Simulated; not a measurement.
## Electronic structure of C₂H₃Si (doublet) in real space

Input file:

```
crystal:
  periodic: [false, false, false]
  atoms:
    - { symbol: C, position_ang: [-1.78854, -1.10074, -0.40451] }
    - { symbol: Si, position_ang: [-0.33879, -0.20782, -0.06089] }
    - { symbol: C, position_ang: [1.06543, 0.69853, 0.50973] }
    - { symbol: H, position_ang: [-1.97882, -1.39123, -1.43907] }
    - { symbol: H, position_ang: [1.84043, 1.04729, -0.15604] }
    - { symbol: H, position_ang: [0.62312, 0.16876, -1.06414] }
magnetization:
  spin_polarized: true
  initial_magnetization: 1
basis:
  gaussian: { orbitals: def2-SVP }
hamiltonian:
  xc: lda
relax:
  f_tol: 0.02
  max_steps: 50
output:
  orbitals: {}
```

Launched as:

```sh
dft run input.yaml --threads 1 --pin off --max-ram 2048MiB --backend cpu --events-out ev --progress --plain --runs-dir out
```

The fields are those of the relaxed geometry.

Level of theory: UKS LDA/def2-SVP.

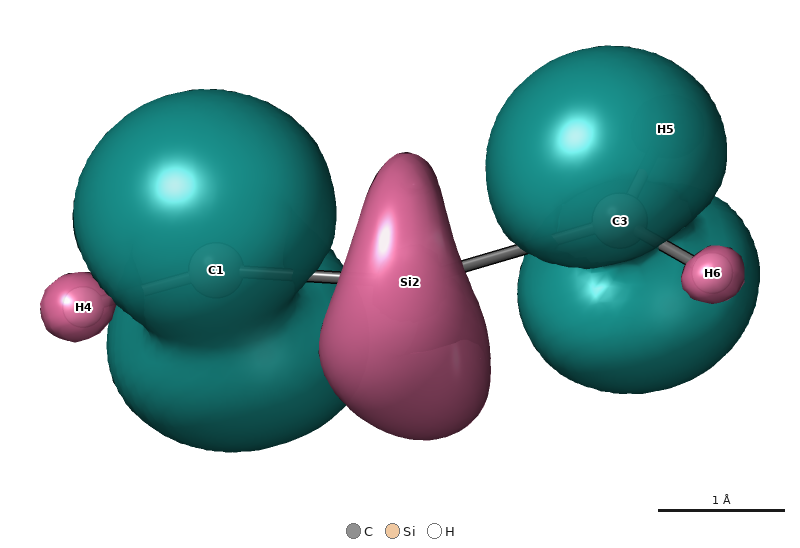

Figure 1. Isosurfaces of the spin density (α minus β) at +0.015 (teal) and −0.015 e/Å³ (pink), seen at an oblique angle.

Where is the unpaired spin?

The unpaired spin (1 electron) lies mostly on C1 (about 0.6) and C3 (about 0.4), in electrons by Hirshfeld's partition.

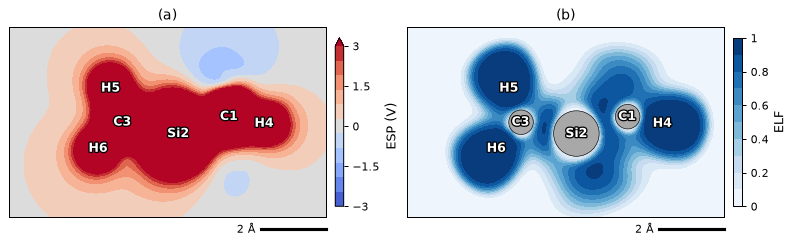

Figure 2. (a) molecular electrostatic potential; (b) electron localisation function on the molecular plane. Grey discs cover the atomic cores in the ELF map.

What does the map show?

- Atoms in the plane: C, Si and H.
- C–Si (1.66 Å): the ELF peaks at about 0.85 between the atoms: a covalent bond.
- C–H (1.10 Å): the ELF climbs to about 1 towards the hydrogen, as it does in any bond to H: a covalent bond by its length.
- C–Si (1.74 Å): the ELF peaks at about 0.90 between the atoms; a covalent bond.
- The ELF also peaks beside Si2, away from the bonds: non-bonding electrons, paired or unpaired.
- In this plane, outside the dense part of the molecule, the potential is most negative (−1.1 V) near C1.

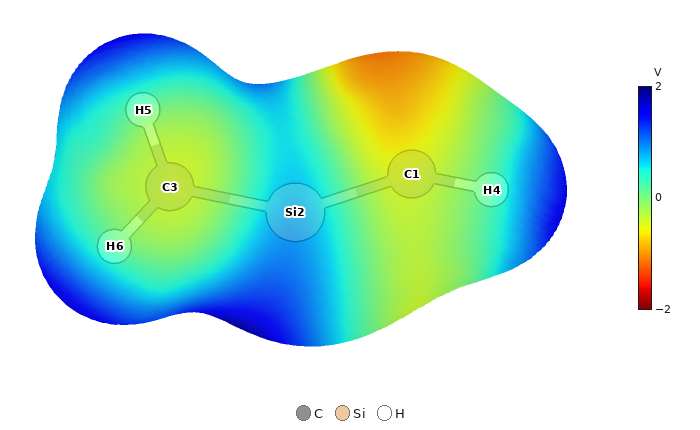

Figure 3. The electrostatic potential painted on the density surface at 0.004 e/bohr³, seen across its widest extent; red is negative and blue positive.

Which sites attract a positive test charge, and which a negative one?

A positive charge is drawn to the negative regions and a negative charge to the positive ones. The most negative region (about −1.1 V) lies over C1, the most positive (about +1.8 V) over Si2.

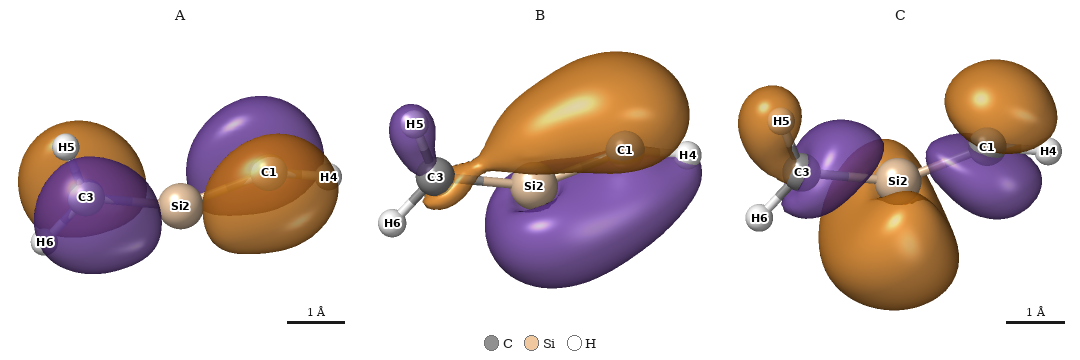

Figure 4. Three frontier orbitals at ±0.1 Å⁻³ᐟ² (orange and purple are the two phases), in no order.

Order the three orbitals by energy and name them. All are α orbitals.

B is the HOMO−1 (α) (−6.18 eV). By Hirshfeld shares it lies mainly on C1 (about 55 %) and Si2 (about 40 %); it is symmetric in the molecular plane (an in-plane orbital: σ, lone-pair or in-plane π type). A is the HOMO (α) (−5.44 eV). It lies mainly on C1 (about 40 %) and C3 (about 35 %); it changes sign across the molecular plane (π type); π-bonding across C1–Si2; π-antibonding (a node) across Si2–C3. C is the LUMO (α) (−3.01 eV). It lies mainly on Si2 (about 55 %), C1 (about 30 %) and C3 (about 10 %); it is symmetric in the molecular plane (an in-plane orbital: σ, lone-pair or in-plane π type).

What is the gap between the highest occupied and lowest empty α orbitals?

2.43 eV between the orbital energies.

Cost: the LDA/def2-SVP relaxation behind this (6 atoms in its input) took 5.2 s on one thread of AMD EPYC 9R45 (Zen 5), with a peak memory of 0.14 GiB. The host was shared with other jobs. The program was a development build.
